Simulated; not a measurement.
## NbGe2As4 monolayer in a perpendicular field

Wanted: the out-of-plane response of the NbGe2As4 monolayer. A positive field points along +c.

Program: an electronic-structure code. Level of theory: plane-wave DFT, PBEsol-D3(BJ), built-in PAW. Results are calculated unless marked as measured.

### Step 1. Set-up

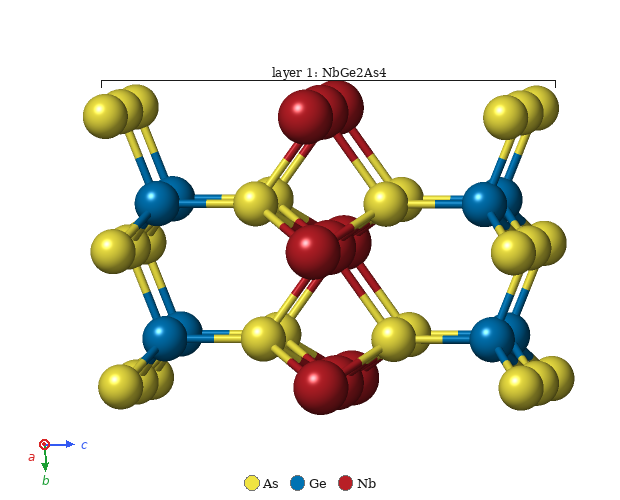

The starting structure, seen from the side, with the c axis across the page (arsenic yellow, germanium blue, niobium red). 2×2×1 cells are drawn. Bonds to atoms that aren't drawn are left out. Some periodic images of atoms are drawn too.

The cell holds 7 atoms: 4 As, 2 Ge and 1 Nb. Its edges and angles: a = 3.730 Å, b = 3.730 Å, c = 49.841 Å, α = 90.0°, β = 90.0°, γ = 120.0°. Vacuum lies along c.

Structure file:

```cif
data_structure
_symmetry_space_group_name_H-M 'P 1'
_symmetry_Int_Tables_number 1
_cell_length_a 3.7300
_cell_length_b 3.7300
_cell_length_c 49.8409
_cell_angle_alpha 90.000
_cell_angle_beta 90.000
_cell_angle_gamma 120.000
_cell_volume 600.53
loop_
_atom_site_label
_atom_site_type_symbol
_atom_site_fract_x
_atom_site_fract_y
_atom_site_fract_z
_atom_site_occupancy
As1 As 0.00000 0.00000 0.40529 1
Ge2 Ge 0.33333 0.66667 0.42261 1
As3 As 0.33333 0.66667 0.46915 1
Nb4 Nb 0.00000 0.00000 0.50000 1
As5 As 0.33333 0.66667 0.53085 1
Ge6 Ge 0.33333 0.66667 0.57739 1
As7 As 0.00000 0.00000 0.59471 1
```

### Step 2. Relaxing the slab

The starting cell is a guess, so the in-plane lattice and the atoms are relaxed first, with the slab cut off from its images along the normal.

input.yaml

```yaml
crystal:
  lattice:
    - [3.73, 0.0, 0.0]
    - [-1.865, 3.2302747561, 0.0]
    - [0.0, 0.0, 49.8408518747]
  atoms:
    - { symbol: As, position: [0.0, 0.0, 0.4052900229] }
    - { symbol: Ge, position: [0.3333333333, 0.6666666667, 0.4226051092] }
    - { symbol: As, position: [0.3333333333, 0.6666666667, 0.4691532703] }
    - { symbol: Nb, position: [0.0, 0.0, 0.5], spin: 1.0 }
    - { symbol: As, position: [0.3333333333, 0.6666666667, 0.5308467297] }
    - { symbol: Ge, position: [0.3333333333, 0.6666666667, 0.5773948908] }
    - { symbol: As, position: [0.0, 0.0, 0.5947099771] }
  periodic: [true, true, false]
magnetization:
  spin_polarized: true
kpoints:
  mp_grid: { grid: [12, 12, 1] }
hamiltonian:
  xc: pbesol
  dispersion: d3bj
scf:
  occupations: { method: fermi_dirac, width: 0.05 }
  convergence: { dr2_threshold: 1.0e-09 }
relax:
  f_tol: 0.004
  max_steps: 90
  cell: {}
output:
  write_potential: true
  write_density: true
  volumetric_format: npy
```

Started as:

```sh
$ dft run input.yaml --threads 4 --pin off --max-ram 12288MiB --backend cpu --events-out ev --progress --plain --runs-dir out
```

Numbers of over 12 decimals in the logs are rounded to 6 here.

Log:

```text
Warning: relax.cell: scf.convergence.dr2_threshold = 1e-9 eV is looser than the 1.85211290277e-10 eV advised for a relaxation that steers and ends on the stress (1e-10 eV for each atom of the cell: 7, times the square of relax.cell.stress_2d_tol = 0.05 N/m over 19.4 Å (the atoms' height at the walk's start and 5 Å past either face), 2.572e-2 GPa, over a crystal's default 0.05). What an SCF threshold leaves in a stress goes as its square root, and in the free energy as the threshold itself, and one threshold admits the most on a small cell: [figures from the program's tests cut] Set scf.convergence.dr2_threshold to 1.85211290277e-10 eV or tighter. [rest of the remark cut]
Engine: dft, x86_64-unknown-linux-gnu
Pseudopotentials: kind: paw
Pseudopotential: As, paw, valence charge 15, recommended cutoff 420 eV (normal), As.paw
Pseudopotential: Ge, paw, valence charge 14, recommended cutoff 420 eV (normal), Ge.paw
Pseudopotential: Nb, paw, valence charge 13, recommended cutoff 420 eV (normal), Nb.paw
Functional definition: PBEsol
  exchange = pbesol_x
  correlation = pbesol_c
Crystal: 7 atoms, lattice volume = 600.529 Å³
Basis set: ecut = 420 eV, 11795 PW (Γ), exchange–correlation on 50×50×720 points (8 copies of the dense FFT grid, shifted against one another)
Bands: 62, of which v1, the nominal top of the filled ones, is band 51 counted from 1 (50 counted from 0)
Symmetry: 12 space group operations
Space group: P-6m2 (ITA 187), of the structure as read, at distance tolerance 8.4e-5 Å
Magnetic group: BNS 187.209 (UNI 1439), of the structure as read, at distance tolerance 8.4e-5 Å
k-points: 19 of 144 (time reversal used)
Non-local potential: As, projectors of the file, l = 0: 2, l = 1: 2, l = 2: 3, l = 3: 1
Non-local potential: Ge, projectors of the file, l = 0: 2, l = 1: 2, l = 2: 3, l = 3: 1
Non-local potential: Nb, projectors of the file, l = 0: 3, l = 1: 2, l = 2: 2, l = 3: 1
PAW form: soft (Blöchl's): semilocal exchange-correlation on the pseudo side does not see the compensation charge
PAW frozen core: As, regenerated for the run's functional, and the local potential with it (the file was generated under x = pbe(κ = 0.804, μ = 0.219515), c = pbe(β = 0.066725))
PAW frozen core: Ge, regenerated for the run's functional, and the local potential with it (the file was generated under x = pbe(κ = 0.804, μ = 0.219515), c = pbe(β = 0.066725))
PAW frozen core: Nb, regenerated for the run's functional, and the local potential with it (the file was generated under x = pbe(κ = 0.804, μ = 0.219515), c = pbe(β = 0.066725))
PAW one-centre angular grid: As, 590 points (default); XC on 64 Gauss nodes
PAW one-centre angular grid: Ge, 590 points (default); XC on 64 Gauss nodes
PAW one-centre angular grid: Nb, 590 points (default); XC on 64 Gauss nodes
Initial density: superposition of atomic densities (neutral atoms: chi_scale 0, normalization atom)
Starting moments: Σ|m| = 1 μB on 1 of 7 sites
Initial wavefunctions: pseudopotential atomic-orbital guess
Functional: x = pbesol(κ = 0.804, μ = 0.123457), c = pbesol(β = 0.046)
SCF iter   1: F=—  HF=-32257.466241 eV  |F-HF|=—  |Δ(HF+E_count)|=         —  Δρ=1.25e-2 (↑1.25e-2 ↓1.10e-2)  dr2=5.17e0  dr2_m=2.95e-2  M=0.606 μB ∫|m|=0.779 μB  β_m=0.30  ethr=3.10e-3  ⟨swp⟩=12.8  Hψ=12343  notcnv=0  defer=11
Mixer restart at iter 1: flushing history
preconditioner: auto → LDOS  [metal: Δε(μ)=0.035 eV  Ē_g=9.085 eV  σ=0.050 eV  W_gap=0.17  n_scr=86 (ndim 8)  ℏωp=8.7 eV  f_vac=0.732  D(μ)=1.86/eV (n_scr^D=10)]
spin=Collinear: LDOS preconditioning applied to the charge; magnetization (m = ρ↑ − ρ↓) channel mixes plain (no charge-response kernel on spin).
SCF iter   2: F=—  HF=-32256.666505 eV  |F-HF|=—  |Δ(HF+E_count)|=   8.00e-1  Δρ=7.98e-3 (↑7.98e-3 ↓7.09e-3)  dr2=1.57e0  dr2_m=1.55e-2  M=0.582 μB ∫|m|=0.745 μB  β_m=0.49  ethr=3.10e-3  ⟨swp⟩=3.1  Hψ=3643  notcnv=0  defer=141
SCF iter   3: F=—  HF=-32256.466299 eV  |F-HF|=—  |Δ(HF+E_count)|=   2.00e-1  Δρ=2.18e-3 (↑2.18e-3 ↓2.15e-3)  dr2=5.56e-2  dr2_m=2.89e-3  M=0.522 μB ∫|m|=0.654 μB  β_m=0.63  ethr=1.55e-3  ⟨swp⟩=3.2  Hψ=5114  notcnv=0  defer=141
SCF iter   4: F=—  HF=-32256.496356 eV  |F-HF|=—  |Δ(HF+E_count)|=         —  Δρ=1.63e-3 (↑1.63e-3 ↓1.28e-3)  dr2=1.15e-2  dr2_m=1.06e-2  M=0.321 μB ∫|m|=0.403 μB  β_m=0.63  ethr=5.51e-5  ⟨swp⟩=3.1  Hψ=5248  notcnv=0  defer=147
SCF iter   5: F=—  HF=-32256.496191 eV  |F-HF|=—  |Δ(HF+E_count)|=   1.65e-4  Δρ=9.21e-4 (↑9.21e-4 ↓9.14e-4)  dr2=1.30e-3  dr2_m=4.54e-3  M=0.246 μB ∫|m|=0.310 μB  β_m=0.81  ethr=1.14e-5  ⟨swp⟩=3.1  Hψ=4428  notcnv=0  defer=149
SCF iter   6: F=—  HF=-32256.498235 eV  |F-HF|=—  |Δ(HF+E_count)|=   2.04e-3  Δρ=6.12e-4 (↑6.07e-4 ↓6.12e-4)  dr2=1.25e-3  dr2_m=1.97e-3  M=0.165 μB ∫|m|=0.209 μB  β_m=0.91  ethr=1.29e-6  ⟨swp⟩=3.0  Hψ=5043  notcnv=0  defer=148
SCF iter   7: F=—  HF=-32256.499819 eV  |F-HF|=—  |Δ(HF+E_count)|=   1.58e-3  Δρ=1.92e-4 (↑1.84e-4 ↓1.92e-4)  dr2=1.13e-4  dr2_m=1.67e-4  M=0.049 μB ∫|m|=0.062 μB  β_m=0.85  ethr=1.24e-6  ⟨swp⟩=3.0  Hψ=5064  notcnv=0  defer=149
SCF iter   8: F=—  HF=-32256.499943 eV  |F-HF|=—  |Δ(HF+E_count)|=   1.25e-4  Δρ=6.11e-5 (↑5.98e-5 ↓6.11e-5)  dr2=2.70e-5  dr2_m=1.48e-5  M=0.017 μB ∫|m|=0.021 μB  β_m=0.79  ethr=1.12e-7  ⟨swp⟩=3.2  Hψ=5347  notcnv=0  defer=149
SCF iter   9: F=—  HF=-32256.499965 eV  |F-HF|=—  |Δ(HF+E_count)|=   2.16e-5  Δρ=1.24e-5 (↑1.24e-5 ↓1.08e-5)  dr2=1.80e-6  dr2_m=5.02e-7  M=0.002 μB ∫|m|=0.003 μB  β_m=0.81  ethr=2.68e-8  ⟨swp⟩=3.0  Hψ=4847  notcnv=0  defer=149
SCF iter  10: F=—  HF=-32256.499966 eV  |F-HF|=—  |Δ(HF+E_count)|=   1.26e-6  Δρ=4.85e-6 (↑4.85e-6 ↓4.07e-6)  dr2=2.91e-7  dr2_m=7.19e-8  M=0.001 μB ∫|m|=0.001 μB  β_m=0.72  ethr=1.79e-9  ⟨swp⟩=3.4  Hψ=5126  notcnv=0  defer=149
SCF iter  11: F=—  HF=-32256.499966 eV  |F-HF|=—  |Δ(HF+E_count)|=   1.09e-7  Δρ=1.76e-6 (↑1.76e-6 ↓1.34e-6)  dr2=9.00e-9  dr2_m=1.12e-8  M=0.000 μB ∫|m|=0.000 μB  β_m=0.76  ethr=2.88e-10  ⟨swp⟩=3.1  Hψ=4797  notcnv=0  defer=149
SCF iter  12: F=—  HF=-32256.499966 eV  |F-HF|=—  |Δ(HF+E_count)|=   5.20e-8  Δρ=3.99e-7 (↑3.99e-7 ↓3.61e-7)  dr2=1.57e-9  dr2_m=5.27e-10  M=-0.000 μB ∫|m|=0.000 μB  β_m=0.71  ethr=8.91e-12  ⟨swp⟩=4.0  Hψ=5702  notcnv=0  defer=149
SCF iter  13: F=-32256.499966 eV  HF=-32256.499966 eV  |F-HF|=1.24e-9  |Δ(HF+E_count)|=   4.35e-9  Δρ=1.52e-7 (↑1.52e-7 ↓1.24e-7)  dr2=2.10e-10  dr2_m=7.30e-11  M=-0.000 μB ∫|m|=0.000 μB  ethr=1.00e-12  ⟨swp⟩=8.2  Hψ=16113  notcnv=0
[...]
relax step   4: F+E_penalty+E_count = -32257.40109920 eV  Δ(F+E_penalty+E_count) = -8.712e-3 eV  max|allowed force component| = 4.071e-2 eV/Å  Δτ_max = 0.0418 Å  P = -0.008 N/m  Ω = 575.308 Å³  energy of the carried Pulay correction = +1.069e-3 eV  fix = [c, alpha, beta]  reactions: c -0.000 N/m  (9 SCF iters, accepted)
[...]
relax step   5: F+E_penalty+E_count = -32257.40121669 eV  Δ(F+E_penalty+E_count) = -1.175e-4 eV  max|allowed force component| = 4.020e-3 eV/Å  Δτ_max = 0.0044 Å  P = +0.002 N/m  Ω = 575.820 Å³  energy of the carried Pulay correction = +1.047e-3 eV  fix = [c, alpha, beta]  reactions: c +0.000 N/m  (7 SCF iters, accepted)
[...]
relax step   6: F+E_penalty+E_count = -32257.40121918 eV  Δ(F+E_penalty+E_count) = -2.490e-6 eV  max|allowed force component| = 3.049e-4 eV/Å  Δτ_max = 0.0006 Å  P = +0.001 N/m  Ω = 575.825 Å³  energy of the carried Pulay correction = +1.046e-3 eV  fix = [c, alpha, beta]  reactions: c +0.000 N/m  (5 SCF iters, accepted)
Initial wavefunctions: pseudopotential atomic-orbital guess (no wavefunctions were taken with the density)
iter 1 solved again at ethr=7.23e-7 eV; its pass at ethr=3.10e-3 eV (dr2=7.30e-4 eV) is discarded
SCF iter   1: F=—  HF=-32257.400263 eV  |F-HF|=—  |Δ(HF+E_count)|=         —  Δρ=7.91e-6 (↑7.91e-6 ↓7.91e-6)  dr2=3.51e-7  dr2_m=1.55e-11  M=-0.000 μB ∫|m|=0.000 μB  β_m=0.65  ethr=7.23e-7  ⟨swp⟩=7.2  Hψ=21612  notcnv=0
eigensolver tolerance schedule: the retry pair's looser diagonalisation over-reported the residual by 2081.29 of it (diagonalisation noise at 0.94 of the residual, at the tolerance the schedule requests for it); recorded, not acted on — ethr = c·dr2/N_el stays at c = 1.0e-1
spin=Collinear: LDOS preconditioning applied to the charge; magnetization (m = ρ↑ − ρ↓) channel mixes plain (no charge-response kernel on spin).
SCF iter   2: F=—  HF=-32257.400289 eV  |F-HF|=—  |Δ(HF+E_count)|=   2.61e-5  Δρ=4.68e-6 (↑4.68e-6 ↓4.68e-6)  dr2=2.15e-7  dr2_m=6.48e-12  M=-0.000 μB ∫|m|=0.000 μB  β_m=0.47  ethr=3.47e-10  ⟨swp⟩=4.6  Hψ=6991  notcnv=0
SCF iter   3: F=—  HF=-32257.400289 eV  |F-HF|=—  |Δ(HF+E_count)|=   4.63e-8  Δρ=2.05e-6 (↑2.05e-6 ↓2.05e-6)  dr2=2.57e-8  dr2_m=4.22e-12  M=-0.000 μB ∫|m|=0.000 μB  β_m=0.57  ethr=2.13e-10  ⟨swp⟩=2.2  Hψ=4239  notcnv=0
SCF iter   4: F=—  HF=-32257.400289 eV  |F-HF|=—  |Δ(HF+E_count)|=   2.62e-8  Δρ=5.53e-7 (↑5.53e-7 ↓5.52e-7)  dr2=2.09e-9  dr2_m=2.51e-12  M=-0.000 μB ∫|m|=0.000 μB  β_m=0.59  ethr=2.54e-11  ⟨swp⟩=2.5  Hψ=4048  notcnv=0
SCF iter   5: F=-32257.400289 eV  HF=-32257.400289 eV  |F-HF|=5.78e-10  |Δ(HF+E_count)|=   3.54e-9  Δρ=9.00e-8 (↑9.00e-8 ↓8.13e-8)  dr2=1.83e-10  dr2_m=5.48e-13  M=-0.000 μB ∫|m|=0.000 μB  ethr=1.00e-12  ⟨swp⟩=11.5  Hψ=18327  notcnv=0
the starting moments were not kept: the SCF closed with an absolute magnetisation of 4.8e-6 μB, where they sum to 1 μB in size (1 site). That is at most 0.1 of that sum. Measured as dr2_m measures the in/out step, that magnetisation stands 3.0e-12 eV from none, at or under the dr2_threshold of 1.0e-9 eV: it is no larger than a step whose dr2_m would equal this threshold.
SCF 7 converged in 5 iterations: F = -32257.400289 eV  dr2 = 1.83e-10
relax step   7: F+E_penalty+E_count = -32257.40028877 eV  Δ(F+E_penalty+E_count) = +9.304e-4 eV  max|allowed force component| = 2.825e-4 eV/Å  Δτ_max = 0.0000 Å  P = -0.003 N/m  Ω = 575.825 Å³  fix = [c, alpha, beta]  reactions: c -0.000 N/m  stress off target by 2.90e-3 N/m on what of the cell is left free  SCF on the basis re-selected at this cell (its energy is not comparable with the rows above)  (5 SCF iters)
basis re-selected at this cell: Δ(F+E_penalty+E_count) = +9.304e-4 eV, ΔP = -0.004 N/m vs the last step (what re-selecting the basis moved, of the pressure what is left beyond the Pulay correction that the steps carried, after the strain that the cell walked since its last selection, with what the two solves' SCF thresholds leave and, on support functions, any second-order correction that the steps lacked; it is no m [...]
SCF converged after 5 iterations
Magnetization: -0.0000 μB (50.5000 up, 50.5000 down)
Absolute magnetization: 0.0000 μB (∫|ρ↑−ρ↓|, with the PAW one-centre terms)
Spin contamination: 0.0000 ħ² per cell (⟨S²⟩ above its minimum at these occupations)
Per-site moments (μB) at R_I (Å): [(-2.3524571148769253e-8, 0.992838), (-4.796237580850111e-8, 0.991216), (1.199710281212398e-7, 0.991216), (-2.3951827567894873e-6, 1.067797), (1.1997102814356084e-7, 0.991216), (-4.7962376175732116e-8, 0.991216), (-2.3524571057297662e-8, 0.992838)]
Free energy (F): -32257.400289 eV
Harris-Foulkes:  -32257.400289 eV  (|F-HF|=5.78e-10)
Internal energy: -32257.377098 eV  (E = F + TS)
E sigma→0 (E₀):  -32257.388693 eV
Entropy (-TS):   -0.023191 eV (-3.313 meV/atom)
Fermi energy:    -5.071909 eV
--- Per-component energies (eV) ---
  E_band       = -2858.759535
  E_kinetic    = 1032.926496
  E_local      = -679933.739276  (includes V_loc(G=0)·N_el)
  E_nonlocal   = -1710.080581
  E_hartree    = 339111.782511
  E_xc         = -640.024718
  E_vxc        = -660.007119  (∫ρ·V_xc dr)
  E_paw        = -14148.473751  (= ΣΔE_a)
  E_vpaw       = 188.578562  (= ΣTr[D̂ρ^β])
  E_aug_tail   = 0.000632  (compensation charges beyond the density's cutoff)
  E_ewald      = 324026.554349
  E_disp       = -2.213056  (pairwise vdW)
  E_core_change = 5.890296  (= ΣΔE_core)
  E_smearing   = -0.023191  (= −TS)
  E_closure    = 0.000000  (closes the sum)
  Σ components = -32257.400289   (vs F -32257.400289, Δ=0.00e0)
--- Forces (eV/Å), atoms counted from 1 ---
  atom   1  As    -0.00000000     0.00000000    -0.00001530
  atom   2  Ge    -0.00000000     0.00000000    -0.00028251
  atom   3  As     0.00000000     0.00000000    -0.00005448
  atom   4  Nb    -0.00000000     0.00000000     0.00000000
  atom   5  As    -0.00000000     0.00000000     0.00005448
  atom   6  Ge    -0.00000000     0.00000000     0.00028251
  atom   7  As    -0.00000000     0.00000000     0.00001530
  max |Σ_I F_I| component: 2.40e-16 eV/Å
--- 2D stress c σ (N/m, compression-positive) ---
       -0.002904      -0.000000      -0.000000
       -0.000000      -0.002904      -0.000000
       -0.000000      -0.000000      -0.000000
  P = ½ c Tr σ = -0.0029 N/m
--- Band table (eV; the first three rows and the last of 38) ---
  k-point 0 ↑: bands = [... 47 lower, -5.2120, -5.0978, -5.0978, -4.6934, -2.9217, -2.8079, -1.8937, -1.8937, ... 7 higher]
  k-point 1 ↑: bands = [... 47 lower, -5.4256, -5.4102, -5.2736, -4.6558, -2.4346, -2.4297, -1.9631, -1.8192, ... 7 higher]
  k-point 2 ↑: bands = [... 47 lower, -5.8306, -5.6603, -5.6541, -4.7987, -2.7958, -2.7517, -1.9820, -1.7124, ... 7 higher]
  k-point 18 ↓: bands = [... 47 lower, -7.3854, -6.4911, -5.7228, -4.4160, -3.8570, -3.5849, -2.8803, -2.7515, ... 7 higher]
  the weakly bound empty levels are not read free of the cell's end (no_gap_told)
--- Relaxed structure (6 steps of the walk, 6 accepted, 1 SCFs on fresh bases) ---
  F+E_penalty+E_count = -32257.40028877 eV   max|allowed force component| = 2.825e-4 eV/Å   (the final SCF, on the basis selected at the relaxed cell)
  cell:  # Å, volume = 575.8253 Å³
    - [3.652476, -8.606931775738232e-18, 0]
    - [-1.826238, 3.163137, 0]
    - [0, 0, 49.8408518747]
  atoms:
    - { symbol: As, position: [1.0573552618554993e-17, -5.135725556199063e-17, 0.398386] }
    - { symbol: Ge, position: [0.333333, 0.666667, 0.421665] }
    - { symbol: As, position: [0.333333, 0.666667, 0.469878] }
    - { symbol: Nb, position: [1.0573552618554993e-17, -5.135725556199063e-17, 0.500000] }
    - { symbol: As, position: [0.333333, 0.666667, 0.530122] }
    - { symbol: Ge, position: [0.333333, 0.666667, 0.578335] }
    - { symbol: As, position: [1.0573552618554993e-17, -5.135725556199063e-17, 0.601614] }
```

Elapsed: 2.7 min, on 4 threads of AMD EPYC 9R14 (Zen 4), shared host; peak memory 1.9 GiB.

Relaxation path:

```tsv
step	energy less that of the first step (eV)	largest force component (eV/Å)	volume (Å³)
1	0.0000	2.5399	600.53
2	-0.7749	0.8651	586.76
3	-0.8924	0.2066	571.45
4	-0.9011	0.0407	575.31
5	-0.9013	0.0040	575.82
6	-0.9013	0.0003	575.83
7*	-0.9003	0.0003	575.83
```

Relaxation steps marked * repeat the geometry before them on a plane-wave basis chosen anew for their cell, so energy and pressure can jump there.

The run keeps the 12 symmetry operations that it works with, so distortions that break them were not tested.

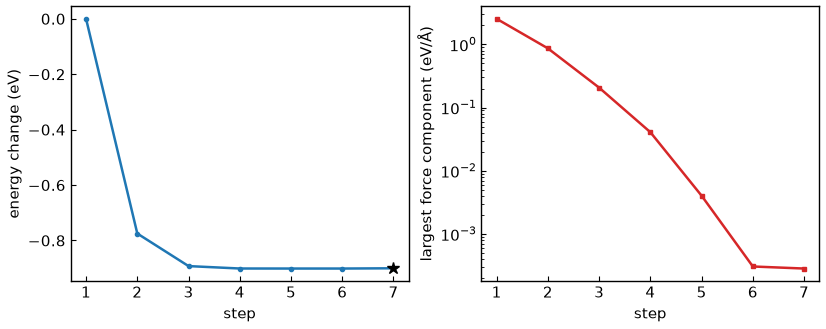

Energy and largest force along the relaxation. Stars mark steps on a basis chosen anew.

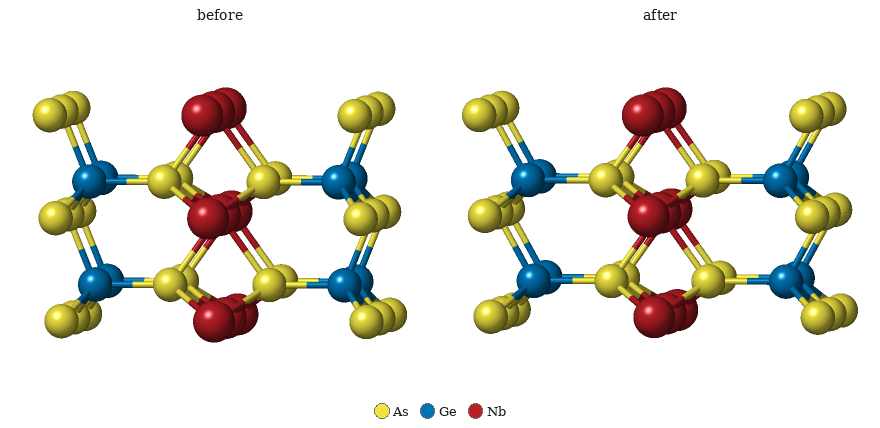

Before and after, at one scale. Bonds to atoms that aren't drawn are left out.

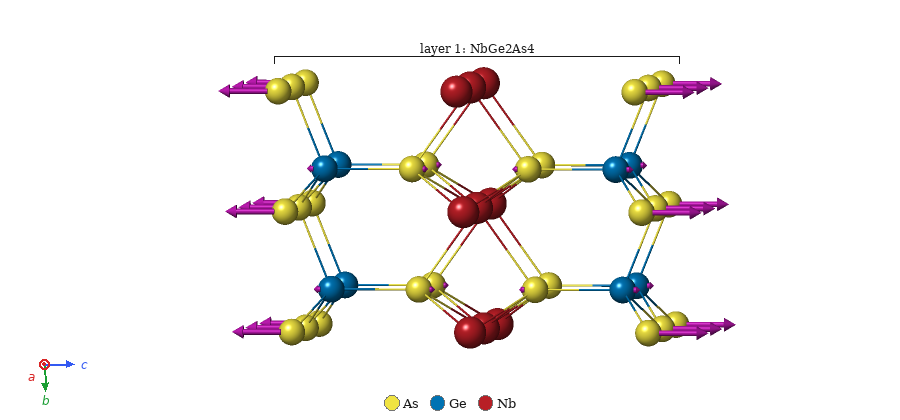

Displacements in the relaxation, exaggerated, measured against the changing cell; the longest in the cell stands for 0.34 Å. Bonds to atoms that aren't drawn are left out. 2×2×1 cells are drawn. Some periodic images of atoms are drawn too.

```tsv
cell as run	before	after	change
a (Å)	3.730	3.652	-2.1 %
b (Å)	3.730	3.652	-2.1 %
```

The atoms that moved most (Å, along periodic axes as changes of fractional coordinates times the final cell, across vacuum about the mean position):

```tsv
atom	dx	dy	dz	length
As7	0.000	0.000	0.344	0.344
As1	0.000	0.000	-0.344	0.344
Ge2	0.000	0.000	-0.047	0.047
Ge6	0.000	0.000	0.047	0.047
As3	0.000	0.000	0.036	0.036
As5	0.000	0.000	-0.036	0.036
```

This step gave:

```
energy at zero smearing : -32257.3887 eV
```

The lattice constant a goes from 3.730 to 3.652 Å.

[end of part 1 of 4]

[Logs are printed without paths, hosts, clocks, repeated set-up lines and the standing remarks that a program may print on its own settings, such as how far it seeks lower states.]

[Hosts, paths, dates, database ids (printed as entryN), source tags and the programs' standing remarks are cut or masked in the printed files.]

[Maps of the electrostatic potential energy from the program leave out the sawtooth potential of an applied field or a dipole correction, so their vacuum need not be flat; planar profiles and work functions include it.]
